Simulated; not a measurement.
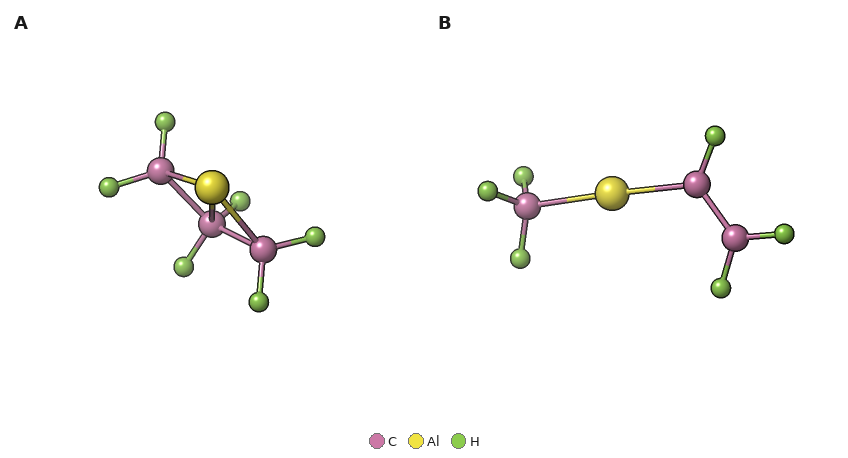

2 stationary structures of one formula. The species has charge +1 and is a spin singlet. Geometries: PBE0-D4/def2-TZVP. Electronic energies: RHF-CCSD(T) (frozen core)/def2-TZVPP, without zero-point energy. No frequency run is at hand to confirm each as a minimum. Each is one conformer, not always the lowest.

Rank them by energy, lowest first.

B is lowest; A lies 0.523 eV above it.

Give E(B) − E(A) in eV at these levels too: PBE-D4/def2-TZVPP; PBE0-D4/def2-TZVP; PBE0-D4/def2-TZVPP; RHF-CCSD(T) (frozen core)/def2-TZVPP; ωB97M-V/def2-TZVPP; B3LYP-D4/def2-TZVPP; r2SCAN-D4/def2-TZVPP.

```
                               level  E(B) − E(A) (eV)
                   PBE-D4/def2-TZVPP            −0.287
                   PBE0-D4/def2-TZVP            −0.361
                  PBE0-D4/def2-TZVPP            −0.358
RHF-CCSD(T) (frozen core)/def2-TZVPP            −0.523
                  ωB97M-V/def2-TZVPP            −0.502
                 B3LYP-D4/def2-TZVPP            −0.588
                r2SCAN-D4/def2-TZVPP            −0.358
```

Timing: 14 timed runs behind this (inputs of 10 atoms) needed 2.6 to 54 s of wall time each (median 4.1 s), on 2 threads of Intel Xeon Platinum 8259CL. For example: PBE-D4/def2-TZVPP (2 runs), 2.6 to 2.8 s each; PBE0-D4/def2-TZVP (2 runs), 36 to 54 s each. This isn't a like-for-like benchmark. The hosts were shared, so the times are rough. The program was a development build.
